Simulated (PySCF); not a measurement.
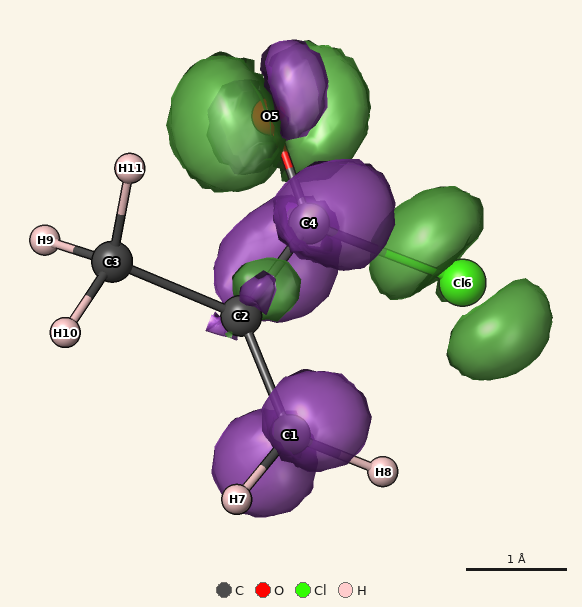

Figure 1: C$_{4}$H$_{5}$ClO, SMILES `C=C(C)C(=O)Cl`. Unrelaxed difference density of S₁ less the ground state (TDA singlet states), ±0.05 e/Å³; purple: gain, green: loss.

PySCF calculation, B3LYP/6-311+G**, gas phase; geometry: GFN2-xTB. No frequency check shows the geometry to be a minimum. GFN2-xTB bond lengths at metals and heavier atoms can be off by up to 0.1 Å and shapes distorted, which carries into these values.

Input

```python
import numpy as np
from pyscf import gto, scf, dft, tdscf
from pyscf.scf import atom_ks, atom_hf
from scipy.linalg import block_diag

def solve(mol, dm0=None, hcore=None):
    mf = (dft.UKS if mol.spin else dft.RKS)(mol, xc='b3lyp')
    mf.grids.level = 3
    mf = mf.density_fit(auxbasis='def2-universal-jkfit')
    mf.conv_tol, mf.max_cycle = 1e-8, 80
    if hcore is not None:
        mf.get_hcore = lambda *args: hcore
    mf.kernel(dm0)
    if not mf.converged:
        mf = mf.newton().run(mf.mo_coeff, mf.mo_occ, max_cycle=30)
    assert mf.converged, 'SCF not converged'
    return mf

mol = gto.M(atom='''
C     -0.85524    -1.67013     0.00047
C     -0.94373    -0.34224     0.00011
C     -2.24471     0.40139    -0.00049
C      0.22783     0.54637     0.00024
O      0.21436     1.73550     0.00055
Cl     1.79543    -0.28423    -0.00031
H     -1.74043    -2.28310     0.00034
H      0.09065    -2.18212     0.00086
H     -2.30403     1.04350    -0.87757
H     -3.08388    -0.28723    -0.00024
H     -2.30432     1.04458     0.87551
''', basis='6-311+g**', charge=0, spin=0, verbose=4)
mf = solve(mol)
td = mf.TDA()
td.nstates, td.singlet, td.conv_tol = 4, True, 1e-5
td.kernel()
td.analyze()
x, y = np.array([p[0] for p in td.xy]), np.array([p[1] + 0 * p[0] for p in td.xy])
f, mu = td.oscillator_strength(), td.transition_dipole()
nto = [td.get_nto(state=i + 1, verbose=4) for i in range(len(td.e))]
# spherically averaged free atoms, for the promolecule
atm = atom_ks.get_atm_nrks(mol, xc='b3lyp')
pro = block_diag(*[(atm[a[0]][2] * atm[a[0]][3]) @ atm[a[0]][2].T for a in mol._atom])
np.savez('result.npz', e=td.e, f=f, ok=td.converged, w=[n[0] for n in nto], nto=[n[1] for n in nto], x=x, y=y, c=mf.mo_coeff, occ=mf.mo_occ, eps=mf.mo_energy, pro=pro, mu=mu)
```

Run with:

```sh
OMP_NUM_THREADS=1 python input.py
```

The run took 6.7 min on 1 thread of Intel(R) Xeon(R) Processor @ 2.50GHz (Skylake/Cascade Lake), with other jobs on the host, peak memory 0.84 GiB.

How does the charge move on excitation?

0.78 e is displaced in all, of which about 0.5 e passes between atoms: O5 (0.32 e) and Cl6 (0.19 e) lose electrons and C1 (0.20 e) and C4 (0.20 e) gain them. The state: 4.33 eV (286 nm), f = 0.000 (very weak), n → π*; the leading pair carries 100 %; hole on O5 (56 %), Cl6 (26 %) and C4 (8 %), electron on C4 (28 %), O5 (24 %) and C1 (22 %); their centroids lie 1.1 Å apart.
